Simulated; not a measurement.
Single-point calculation, with input and output: SnO2

SnO2 (P4₂/mnm, 6 atoms in the cell), computed with DFT, PBEsol, all-electron LAPW, scalar-relativistic, no spin polarisation.

It belongs to a series of runs on one base structure; here: reactant 1, LAPW. Figures and captions count atoms from 1; the log counts them from 0 in places.

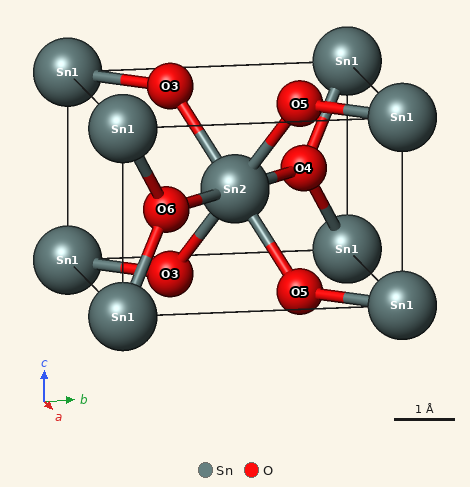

The input geometry (ball-and-stick view of the cell of the calculation, seen slightly off an axis; atoms are numbered from 1 in the order of the input).

### The input
```yaml
crystal:
  lattice:
    - [4.7689788516, 0.0, 0.0]
    - [0.0, 4.7689788516, 0.0]
    - [0.0, 0.0, 3.2120197732]
  atoms:
    - { symbol: Sn, position: [0.0, 0.0, 0.0] }
    - { symbol: Sn, position: [0.5, 0.5, 0.5] }
    - { symbol: O, position: [0.3062771509, 0.3062771509, 0.0] }
    - { symbol: O, position: [0.1937228491, 0.8062771509, 0.5] }
    - { symbol: O, position: [0.6937228491, 0.6937228491, 0.0] }
    - { symbol: O, position: [0.8062771509, 0.1937228491, 0.5] }
kpoints:
  mp_grid: { grid: [5, 5, 7] }
scf:
  occupations: { method: fermi_dirac, width: 0.02 }
hamiltonian:
  xc: pbesol
  pseudopotentials: { kind: all_electron, lapw: { basis_error: 0.0005 } }
output:
  forces: true
  stress: true
  eigenvalues: true
```

Command:
```bash
dft run input.yaml --threads 2 --pin off --max-ram 5120MiB --backend cpu --events-out ev --progress --plain --runs-dir out
```

### What the program printed
```
LAPW: plane waves up to 10.706 Å⁻¹, error target 5.0e-4 eV per atom; small_component_spin mean_spin; O in spheres of 0.913 Å, 8 of its electrons in bands, Dirac shells []; Sn in spheres of 1.152 Å, 32 of its electrons in bands, Dirac shells [] (how accurate: hamiltonian.pseudopotentials.lapw.basis_error, Limitations)
Engine: dft, aarch64-unknown-linux-gnu
Pseudopotentials: kind: all_electron
Pseudopotential: Sn, LAPW, valence charge 32, lapw/all_electron/scalar/gaussian/Sn, Koelling and Harmon's equation, gaussian nucleus
Pseudopotential: O, LAPW, valence charge 8, lapw/all_electron/scalar/gaussian/O, Koelling and Harmon's equation, gaussian nucleus
Functional definition: PBEsol
  exchange = pbesol_x
  correlation = pbesol_c
Crystal: 6 atoms, lattice volume = 73.051 Å³
Basis set: ecut = 436.6602141831754 eV, 1511 PW (Γ), exchange–correlation at level 2
Bands: 58, of which v1, the nominal top of the filled ones, is band 48 counted from 1 (47 counted from 0)
Symmetry: 16 space group operations
Space group: P42/mnm (ITA 136), of the structure as read, at distance tolerance 4.2e-5 Å
k-points: 24 of 175
Non-local potential: Sn, projectors of the file, none
Non-local potential: O, projectors of the file, none
Initial density: superposition of atomic densities (chi_scale 0.1, normalization cell, long waves kept (reshape's long-wave potential 0.00 eV rms))
Initial wavefunctions: plane waves of lowest kinetic energy (no species holds an atomic orbital)
Functional: x = pbesol(κ = 0.804, μ = 0.12345679012345678), c = pbesol(β = 0.046)
iter 1 solved again at ethr=1.21e-2 eV; its pass at ethr=1.00e-1 eV (dr2=1.16e1 eV) is discarded
SCF iter   1: F=—  HF=-344203.175080 eV  |F-HF|=—  |Δ(HF+E_count)|=         —  Δρ=1.19e-1  dr2=1.16e1  ethr=1.21e-2  ⟨swp⟩=2.0  Hψ=8494  notcnv=0
preconditioner: auto → Resta (q_TF=auto, 2.855 Å⁻¹)  ε∞=3.2  [insulator: Δε(μ)=3.241 eV  Ē_g=21.078 eV  σ=0.020 eV  W_gap=1.00  n_scr=30 (ndim 8)  ℏωp=31.3 eV  f_vac=0.073  D(μ)=0.00/eV (n_scr^D=0)  ε∞_Penn≈3.2]
iter 2 solved again at ethr=3.11e-4 eV; its pass at ethr=1.21e-2 eV (dr2=2.98e-1 eV) is discarded
SCF iter   2: F=—  HF=-344197.734953 eV  |F-HF|=—  |Δ(HF+E_count)|=    5.44e0  Δρ=2.32e-2  dr2=2.97e-1  ethr=3.11e-4  ⟨swp⟩=2.4  Hψ=7072  notcnv=0
SCF iter   3: F=—  HF=-344197.472758 eV  |F-HF|=—  |Δ(HF+E_count)|=         —  Δρ=2.47e-2  dr2=5.49e-1  ethr=3.09e-4  ⟨swp⟩=3.0  Hψ=4503  notcnv=0
the basis was enlarged: its passes take 736.6 KiB over the memory plan, 2 of 2 planned eigensolver slots
SCF iter   4: F=—  HF=-344197.389125 eV  |F-HF|=—  |Δ(HF+E_count)|=   8.36e-2  Δρ=3.52e-3  dr2=6.35e-3  ethr=3.09e-4  ⟨swp⟩=3.0  Hψ=4309  notcnv=0
SCF iter   5: F=—  HF=-344197.382888 eV  |F-HF|=—  |Δ(HF+E_count)|=   6.24e-3  Δρ=1.22e-3  dr2=4.35e-4  ethr=6.62e-6  ⟨swp⟩=2.0  Hψ=4217  notcnv=0
SCF iter   6: F=—  HF=-344197.382230 eV  |F-HF|=—  |Δ(HF+E_count)|=   6.58e-4  Δρ=2.48e-4  dr2=4.48e-5  ethr=4.53e-7  ⟨swp⟩=3.0  Hψ=4314  notcnv=0
SCF iter   7: F=—  HF=-344197.382258 eV  |F-HF|=—  |Δ(HF+E_count)|=   2.76e-5  Δρ=5.38e-5  dr2=1.70e-6  ethr=4.67e-8  ⟨swp⟩=3.0  Hψ=4136  notcnv=0
SCF iter   8: F=-344197.382260 eV  HF=-344197.382260 eV  |F-HF|=1.11e-8  |Δ(HF+E_count)|=   2.10e-6  Δρ=7.85e-6  dr2=5.47e-8  ethr=1.77e-9  ⟨swp⟩=3.0  Hψ=4324  notcnv=0
SCF 1 converged in 8 iterations: F = -344197.382260 eV  dr2 = 5.47e-8
```

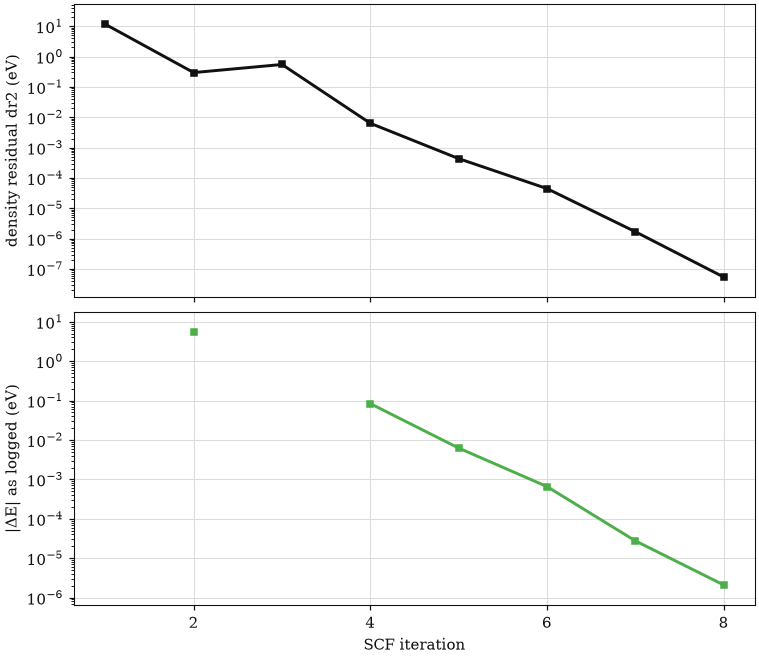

Convergence of the self-consistent field: density residual dr2 and size of the energy change against the SCF iteration. The residual falls almost steadily, with no more than small rises.

```
SCF converged after 8 iterations
Free energy (F): -344197.382260 eV
Harris-Foulkes:  -344197.382260 eV  (|F-HF|=1.11e-8)
Internal energy: -344197.382260 eV  (E = F + TS)
E sigma→0 (E₀):  -344197.382260 eV
Fermi energy:    11.798618 eV
--- Per-component energies (eV) ---
  E_band       = -14389.185853
  E_kinetic    = 361528.244417
  E_xc         = -9753.880356
  E_electrostatic = -695971.746321  (all electrons and nuclei)
  E_smearing   = -0.000000  (= −TS)
  E_closure    = 0.000000  (closes the sum)
  E_atoms      = -344157.673972  (free atoms, spherical and without spin; not in F)
  Σ components = -344197.382260   (vs F -344197.382260, Δ=0.00e0)
  Basis errors (estimates in eV, not in F): energy 2.2e-4 per atom: plane waves 2.1e-4 (1.3e-4 summed), levels above the bands 1.0e-259, relativity 3.2e-8, radial functions 1.9e-5, core shells 2.8e-7; eigenvalues (radial functions only) 2.7e-6; not estimated: angular momenta, meshes, grids; target (lapw.basis_error) 5.0e-4; muffin-tin radii O 0.913 Å, Sn 1.152 Å
--- Forces (eV/Å), atoms counted from 1 ---
  atom   1  Sn     0.00000000     0.00000000     0.00000000
  atom   2  Sn     0.00000000     0.00000000     0.00000000
  atom   3  O      0.00162572     0.00162572     0.00000000
  atom   4  O     -0.00162572     0.00162572     0.00000000
  atom   5  O     -0.00162572    -0.00162572     0.00000000
  atom   6  O      0.00162572    -0.00162572     0.00000000
  max |Σ_I F_I| component: 3.47e-18 eV/Å
--- Stress (GPa, compression-positive) ---
       -0.006580       0.000000       0.000000
        0.000000      -0.006580       0.000000
        0.000000       0.000000      -0.023612
  P = ⅓ Tr σ = -0.0123 GPa (-0.123 kbar)
--- Band table (eV; the first three rows and the last of 24) ---
  k-point 0: bands = ["-491.2201", "-491.2201", "-491.2201", "-491.2201", "-455.4389", "-455.4389", "-455.4360", "-455.4360", "-455.4177", "-455.4177", "-455.4125", "-455.4125", "-455.4033", "-455.4033", "-116.2894", "-116.2893", "-72.1821", "-72.1821", "-72.1420", "-72.1418", "-72.1399", "-72.1399", "-9.7138", "-8.9770", "-8.7234", "-8.7069", "-8.7069", "-8.6269", "-8.5808", "-8.4981", "-8.4756", "-8.4756", "-7.4604", "-5.6292", "-5.6292", "-3.9109", "3.1822", "7.2760", "7.2760", "7.3874", "8.2481", "9.3060", "9.3721", "10.0711", "10.0711", "10.5619", "10.5619", "11.3366", "12.2607", "17.1949", "17.3864", "17.3864", "21.4737", "21.5269", "23.1108", "23.1108", "23.6189", "23.6562"]
  k-point 1: bands = ["-491.2201", "-491.2201", "-491.2201", "-491.2201", "-455.4389", "-455.4389", "-455.4360", "-455.4360", "-455.4177", "-455.4177", "-455.4125", "-455.4125", "-455.4033", "-455.4033", "-116.2893", "-116.2893", "-72.1820", "-72.1820", "-72.1428", "-72.1426", "-72.1398", "-72.1398", "-9.6221", "-8.8809", "-8.8809", "-8.8735", "-8.6886", "-8.6414", "-8.5733", "-8.4997", "-8.4997", "-8.4988", "-7.3477", "-5.3360", "-5.3360", "-4.0598", "3.1708", "7.2260", "7.4590", "7.4590", "8.0580", "8.3817", "9.1948", "9.3635", "9.3635", "10.5872", "10.5872", "11.1687", "13.4799", "17.5807", "18.2092", "18.2092", "20.3648", "22.6074", "23.0339", "23.0339", "23.3180", "23.6237"]
  k-point 2: bands = ["-491.2201", "-491.2201", "-491.2201", "-491.2201", "-455.4389", "-455.4389", "-455.4360", "-455.4360", "-455.4177", "-455.4177", "-455.4125", "-455.4125", "-455.4033", "-455.4033", "-116.2893", "-116.2893", "-72.1819", "-72.1819", "-72.1444", "-72.1443", "-72.1397", "-72.1397", "-9.3915", "-9.2066", "-9.2066", "-8.7768", "-8.5993", "-8.5922", "-8.5540", "-8.5434", "-8.5434", "-8.5026", "-6.9499", "-4.7337", "-4.7337", "-4.5324", "3.2412", "6.2267", "7.0713", "7.7915", "7.7915", "8.3079", "8.3079", "8.6062", "8.7674", "10.4353", "10.4353", "10.7024", "15.2916", "17.9936", "19.8311", "19.8860", "19.8860", "22.5019", "22.7417", "22.7417", "23.5130", "23.5810"]
  k-point 23: bands = ["-491.2201", "-491.2201", "-491.2201", "-491.2201", "-455.4389", "-455.4389", "-455.4360", "-455.4360", "-455.4177", "-455.4177", "-455.4125", "-455.4125", "-455.4033", "-455.4033", "-116.2892", "-116.2892", "-72.1818", "-72.1818", "-72.1457", "-72.1457", "-72.1397", "-72.1397", "-9.5143", "-9.4346", "-9.0378", "-8.9178", "-8.5814", "-8.5796", "-8.5169", "-8.5148", "-8.4903", "-8.4875", "-5.7747", "-5.5998", "-4.3486", "-4.2305", "3.4975", "3.6368", "6.5077", "6.5086", "7.5540", "8.6571", "8.8123", "9.8017", "10.2979", "10.3119", "10.4678", "10.5022", "16.0801", "16.1803", "19.7789", "20.1830", "21.6647", "21.9503", "22.1810", "22.4442", "23.8794", "24.1760"]
```

### Key numbers

```json
{"quantity": "outcome", "value": "converged"}
{"quantity": "space group (tolerance 0.01 Å)", "value": "P4₂/mnm (136)"}
{"quantity": "electrons in bands (core shells apart)", "value": "96"}
{"quantity": "free energy", "value": "−344197.3823 eV"}
{"quantity": "Fermi energy", "value": "11.799 eV"}
{"quantity": "gap on the k-point mesh", "value": "0.92 eV"}
{"quantity": "pressure", "value": "−0.01 GPa"}
{"quantity": "largest force (length of the vector)", "value": "0.002 eV/Å"}
{"quantity": "hardware", "value": "2 threads of Arm Neoverse V1, 24 GiB of memory available, shared host"}
{"quantity": "wall time", "value": "29 s (CPU time 58 s)"}
{"quantity": "peak memory", "value": "0.64 GiB"}
```
